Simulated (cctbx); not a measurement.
# What bonding does to the structure factors of SnO

SnO in the tetragonal space group P4/nmm; a = 3.857 Å and c = 5.004 Å. Static structure factors of the conventional cell, from a PBE density from GPAW (a 550 eV cutoff and 5 × 5 × 4 k-points), are set against those of free spherical atoms at the same places. The cell and the atoms were relaxed with PBE first.

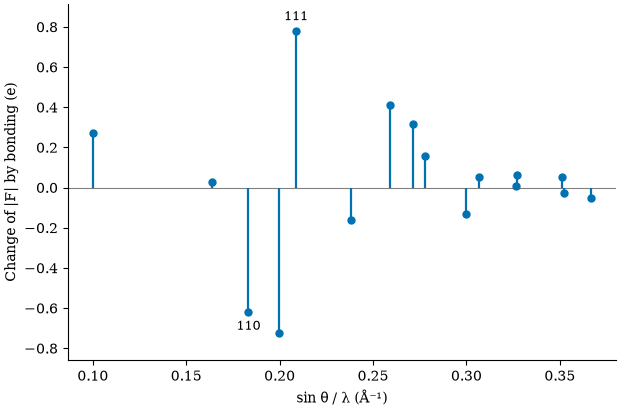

Among the reflections shown the largest change is on 111: |F| goes from 1.66 to 2.44 e, a change of +46.8 %.

| reflection | d (Å) | free atoms (e) | crystal (e) | change (e) |
| --- | --- | --- | --- | --- |
| 001 | 5.004 | 25.18 | 25.45 | 0.272 |
| 101 | 3.055 | 84.40 | 84.42 | 0.026 |
| 110 | 2.728 | 70.86 | 70.24 | −0.619 |
| 002 | 2.502 | 67.28 | 66.56 | −0.724 |
| 111 | 2.395 | 1.66 | 2.44 | 0.777 |
| 102 | 2.099 | 17.54 | 17.38 | −0.163 |
| 200 | 1.929 | 83.16 | 83.57 | 0.410 |
| 112 | 1.844 | 79.57 | 79.89 | 0.317 |

Values given without a source come from calculations.

Wall times in the study that this comes from, which may hold more runs than are used here (SnO), on shared hosts:

| program | run | level | atoms | k-mesh | cutoff | hardware | wall time |
| --- | --- | --- | --- | --- | --- | --- | --- |
| GPAW | SCF and density | PBE | 4 | 5×5×4 | 550 eV | 4 MPI ranks of Arm Neoverse V2 | 7.7 s |
| cctbx | structure factors | – | – | – | – | 1 thread of Arm Neoverse V2 | 0.25 s |

Each time is that of one step. Some steps read the files of earlier runs, which need not all be listed here.
